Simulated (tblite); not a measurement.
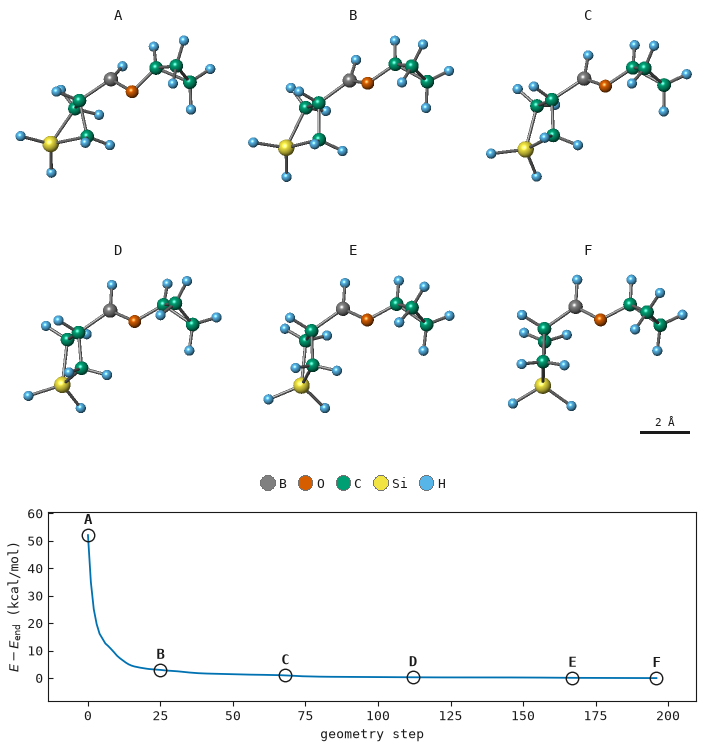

Frames of a relaxation of C₆H₁₃BOSi, marked on the history of the run. The picture is a ball-and-stick view, seen from a free direction.

These are results of GFN2-xTB geometry optimisation, gas phase (tblite), not measurements. 

What happens along the run?

After 196 geometry steps the energy has fallen by 52.1 kcal/mol. An H atom moves most after the best rigid fit: 2.14 Å. By element the largest moves are H 2.14 Å, Si 0.95 Å, C 0.95 Å, O 0.50 Å, B 0.37 Å. Among the contacts that change: C–C 2.079 → 2.381 Å, B–O 1.472 → 1.330 Å, C–Si 1.849 → 1.903 Å, C–H 1.130 → 1.079 Å. Among the angles between lasting bonds that change: B–O–C 105.7° → 125.2°, C–C–C 86.2° → 99.8°, C–Si–C 68.0° → 77.4°. Among other motions, torsion angles change about C–C by about 45°, C–Si by about 40°, C–C by about 40°. From step 0 to 25: H atoms move most (0.46 Å), energy −49.1 kcal/mol. From step 25 to 68: an H atom moves most (0.62 Å), energy −2.00 kcal/mol. From step 68 to 112: an H atom moves most (0.59 Å), energy −0.69 kcal/mol. From step 112 to 167: H atoms move most (0.45 Å), energy −0.20 kcal/mol. From step 167 to 196: an H atom moves most (0.63 Å), energy −0.09 kcal/mol.

Run time: the GFN2-xTB geometry optimisation behind this (22 atoms in its input) took 3 s on one thread of Arm Neoverse N1, with a peak memory of 0.18 GiB. The host was shared with other jobs, which can slow a run.
